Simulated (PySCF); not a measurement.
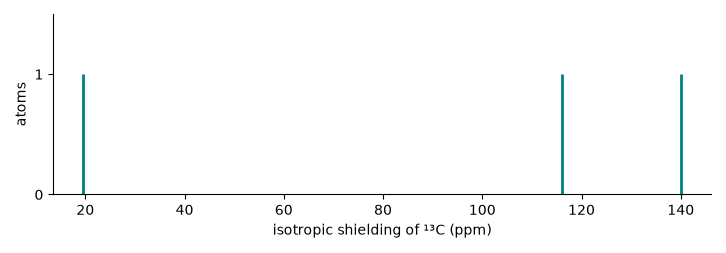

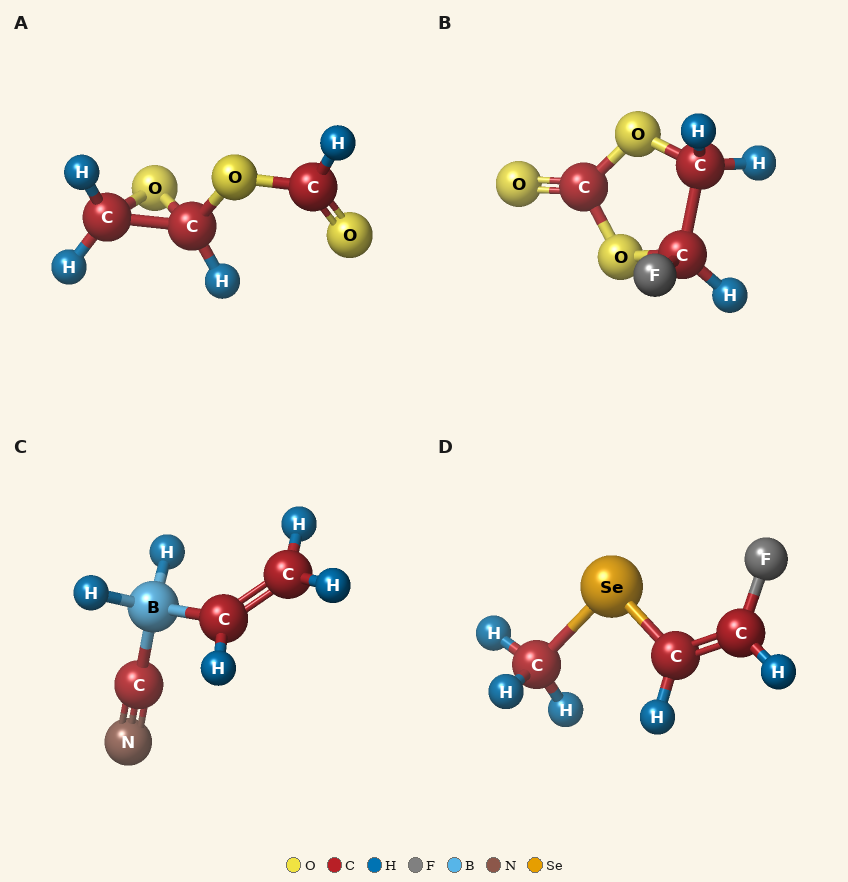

The sticks are computed shieldings of one of the molecules, for one fixed geometry (PBE0-D3(BJ)/def2-SVP) with near-equal lines merged to their mean. Low shielding means a high chemical shift. Method: GIAO PBE0/pcSseg-1 NMR shielding, non-relativistic, gas phase (PySCF 2.14.0).

**Match the spectrum to a structure.**

A, `O=CO[C@H]1CO1`. Its 3 C atoms give lines at 19.5, 116.0, 140.1 ppm.

Run times: 4 timed runs behind this (PBE0/pcSseg-1 NMR shielding; inputs of 10 atoms) took 6.3 to 11 s of wall time each, on one thread (processor not recorded).
